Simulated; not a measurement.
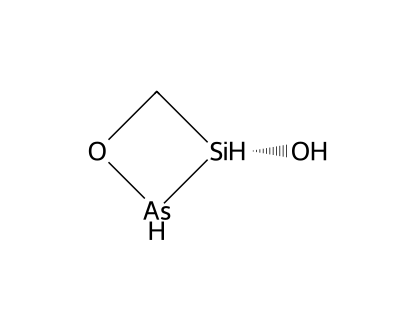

A structural formula.

Write the SMILES.

Answer. O[Si@H]1CO[AsH]1

What is the molecular formula?

Answer. CH5AsO2Si.

An optimisation with PBE0-D4/def2-TZVP gave a structure of which point group?

Answer. C1.

More results for the same structure follow; atom numbers are the same in all pictures, views and colours differ. The geometry was computed by an optimisation with PBE0-D4/def2-TZVP.

**Geometry**

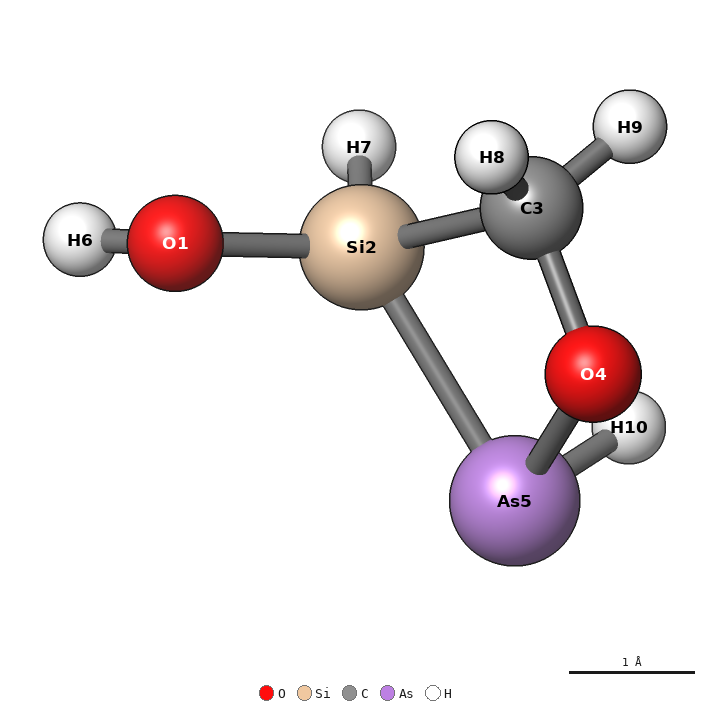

The atoms are numbered.

Describe the coordination of atom 5.

Answer. As5 has 3 neighbours (Si2 at 2.38, O4 at 1.83, H10 at 1.54 Å); the arrangement is trigonal pyramidal.

Describe the coordination of atom 4.

Answer. O4 has 2 neighbours (C3 at 1.43, As5 at 1.83 Å); the arrangement is bent.

Describe the coordination of atom 3.

Answer. C3 has 4 neighbours (Si2 at 1.89, O4 at 1.43, H8 at 1.09, H9 at 1.10 Å); the arrangement is tetrahedral.

What is the geometry at O1?

Answer. O1 has 2 neighbours (Si2 at 1.64, H6 at 0.96 Å); the arrangement is bent.

What is the dihedral angle C3–O4–As5–Si2?

Answer. 13° in size, that is syn (eclipsed).

**Dipole moment**

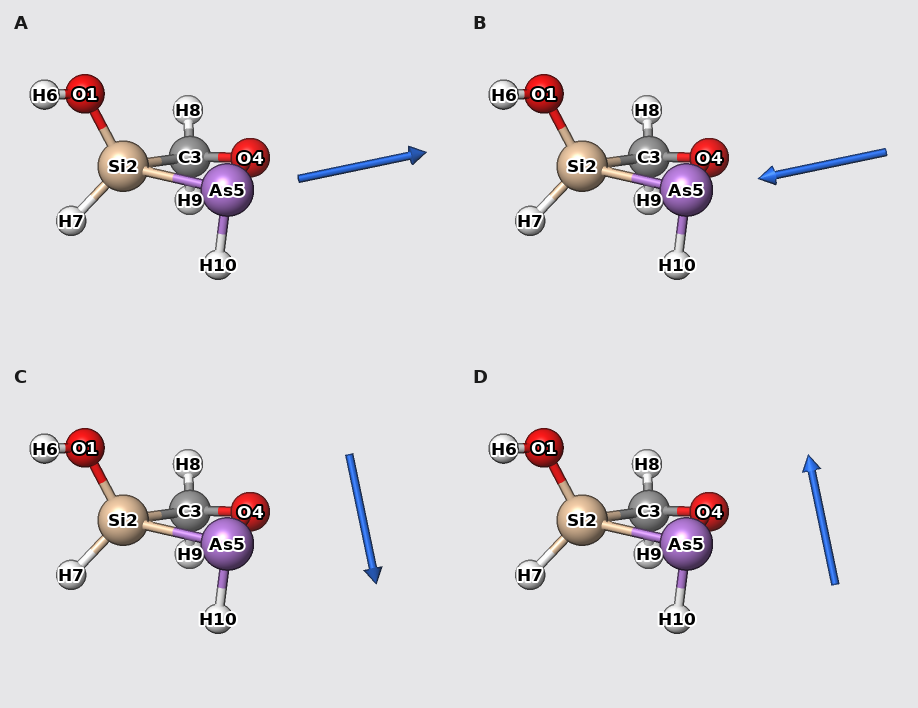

The same molecule four times, each with an arrow. Level of theory: RKS PBE-D4/def2-TZVPP.

Which arrow points along the dipole moment, from the negative to the positive end?

Answer. B. The dipole moment is 2.86 D; it points from the side of O4 to the side of H6 (the outermost atoms at the two ends).

**Charges**

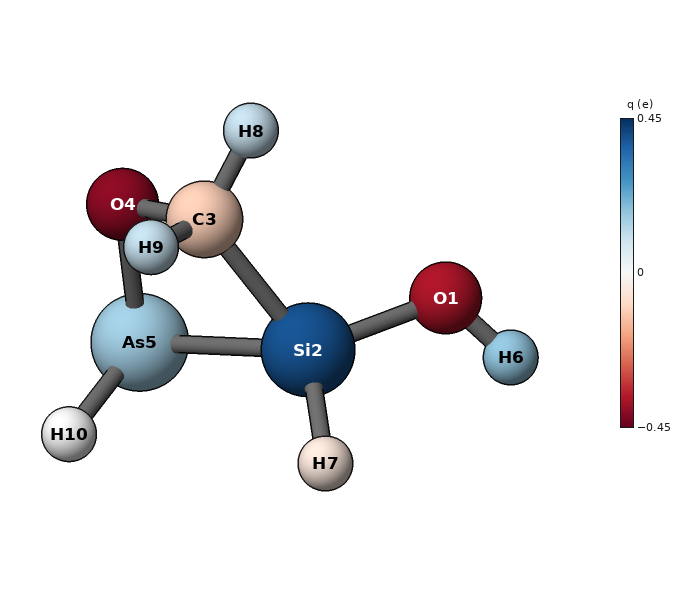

Atoms are coloured by their Mulliken charges. Properties computed with RKS ωB97M-V/def2-TZVPP.

List the Mulliken charges.

```
atom  value (e)
  O1      −0.36
 Si2       0.39
  C3      −0.11
  O4      −0.40
 As5       0.16
  H6       0.18
  H7      −0.05
  H8       0.11
  H9       0.11
 H10       0.00
```

**Vibrations**

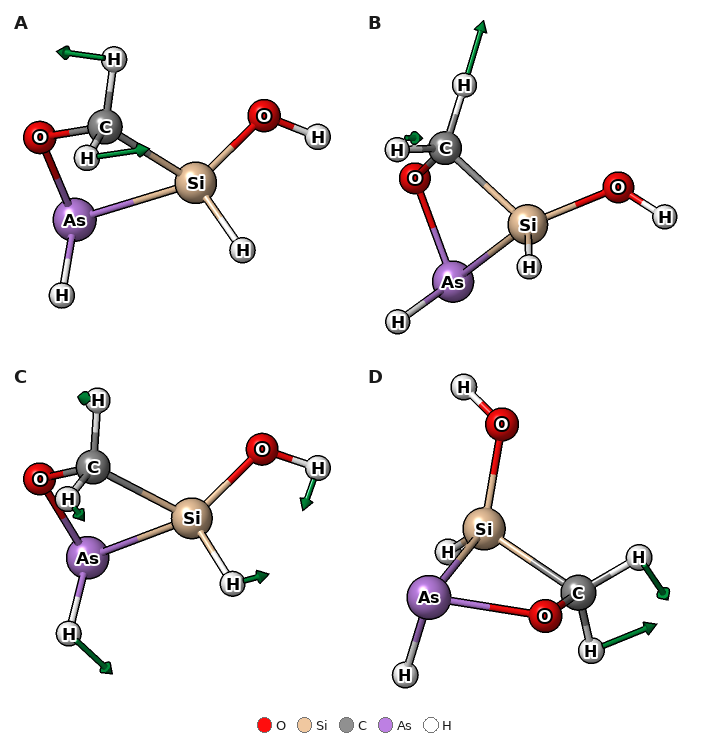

4 normal modes of one molecule or complex, as arrows. Harmonic vibrations computed with RKS PBE0-D4/def2-TZVP at a stationary point of the same level.

Match the panels to the wavenumbers 800 cm⁻¹, 1197 cm⁻¹, 1456 cm⁻¹, 3079 cm⁻¹.

Answer. A: 1197 cm⁻¹, H–C–O bending
B: 3079 cm⁻¹, C–H stretching
C: 800 cm⁻¹, angle bending
D: 1456 cm⁻¹, H–C–H bending

Mulliken values depend strongly on the basis set and can even reverse the polarity of a bond.

Wall time of the runs with 10 atoms in the input: PBE-D4/def2-TZVPP single point, 2.5 s; wB97M-V/def2-TZVPP single point, 12 s; PBE0-D4/def2-TZVP relaxation, 35 s; PBE0-D4/def2-TZVP vibrational analysis, 2.5 min. They ran on 4 threads of Arm Neoverse V2. The times give a sense of scale, and aren't a controlled comparison. The hosts were shared, so the times are rough. The program was a development build.
